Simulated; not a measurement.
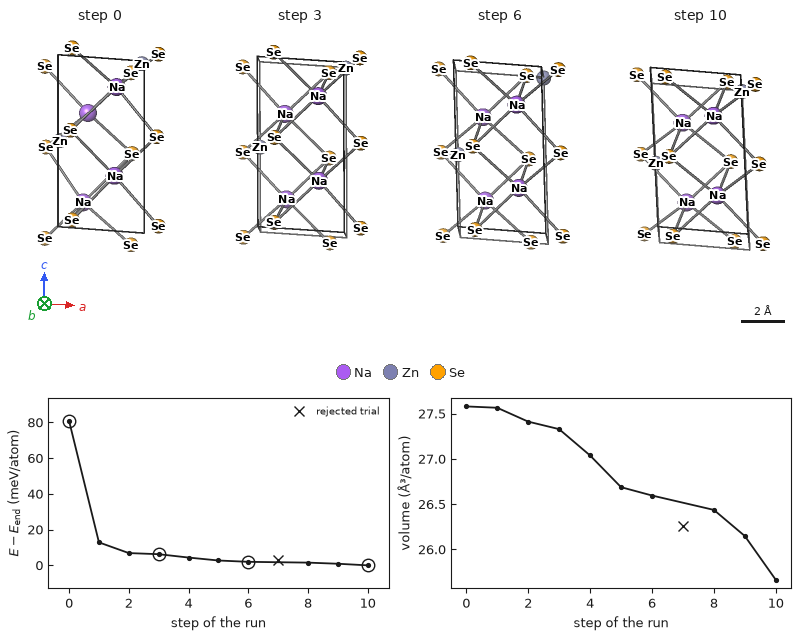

Frames of a relaxation of crystalline Na₂ZnSe₂ (built on the K2NiO2-139 type type), marked on the history of the run. Style: ball-and-stick. Shown: the cell of the calculation, reduced to other axes, along the b axis. Lengths and directions refer to the drawn axes.

Case: shaken.

All numbers below come from DFT, PBEsol, plane waves, PAW. Set-up: plane-wave cutoff 420 eV; k-point mesh 6 × 6 × 6; occupations fermi dirac; smearing width 0.05 eV; no spin polarisation; cell and atoms relaxed; force threshold 0.01 eV/Å; at most 120 steps.

Describe the path.

Answer. The run was cut off at its time limit before the relaxation converged, so the last structure is only a point on the way. Over 9 accepted moves (10 points after the start) the energy falls by 80.9 meV per atom. The largest force component goes from 3.8 to 0.15 eV/Å. The pressure goes from 1.49 to −0.31 GPa. The line search rejected the trial step at point 7 of the run. The atom that moves furthest relative to the cell is a Se atom (0.70 Å roughly along [1 0 −3]). Largest moves by element: Se 0.70 Å, Na 0.68 Å, Zn 0.19 Å. The drawn cell changes as follows: a 4.244 → 4.413 Å (+4.0 %), b 8.220 → 8.234 Å (+0.2 %), c 8.430 → 8.077 Å (−4.2 %), α 104.0° → 115.4°, β 90.6° → 92.4°, γ 104.3° → 101.8°; the volume changes by −6.9 %. Among the contacts that change: Na–Se 3.384 → 2.976 Å, Na–Se 2.737 → 2.984 Å, Na–Se 2.758 → 2.948 Å, Se–Zn 2.079 → 2.266 Å. Bond angles that change, for instance: Na–Se–Zn 177.7° → 135.9°, Na–Se–Zn 175.1° → 136.1°, Zn–Se–Na 169.8° → 136.7°. The space group stays P1 (No. 1). Cost: 25 min on 2 threads of Intel(R) Xeon(R) Platinum 8259CL CPU @ 2.50GHz (Skylake/Cascade Lake), on a shared host, peak memory 2 GiB. From step 0 to 3: a Na atom moves most (0.36 Å), volume −0.9 %, energy −74.7 meV per atom. From step 3 to 6: Se atoms move most (0.26 Å), volume −2.7 %, energy −4.3 meV per atom. From step 6 to 10: Se atoms move most (0.27 Å), volume −3.5 %, energy −2.0 meV per atom.

| step | E − E(0), meV/atom | largest force component, eV/Å | pressure, GPa | volume, Å³/atom | note |
| --- | --- | --- | --- | --- | --- |
| 0 | 0.00 | 3.7671 | 1.49 | 27.580 |  |
| 1 | -68.03 | 0.3777 | 0.22 | 27.566 |  |
| 2 | -74.03 | 0.0306 | 0.08 | 27.413 |  |
| 3 | -74.65 | 0.1871 | -0.22 | 27.329 |  |
| 4 | -76.53 | 0.1179 | -0.07 | 27.039 |  |
| 5 | -78.18 | 0.0133 | 0.02 | 26.689 |  |
| 6 | -78.93 | 0.0140 | 0.00 | 26.596 |  |
| 7 | -77.67 | 0.2668 | -0.50 | 26.262 | rejected |
| 8 | -79.37 | 0.0180 | 0.01 | 26.437 |  |
| 9 | -80.00 | 0.0669 | -0.13 | 26.149 |  |
| 10 | -80.90 | 0.1454 | -0.31 | 25.665 |  |
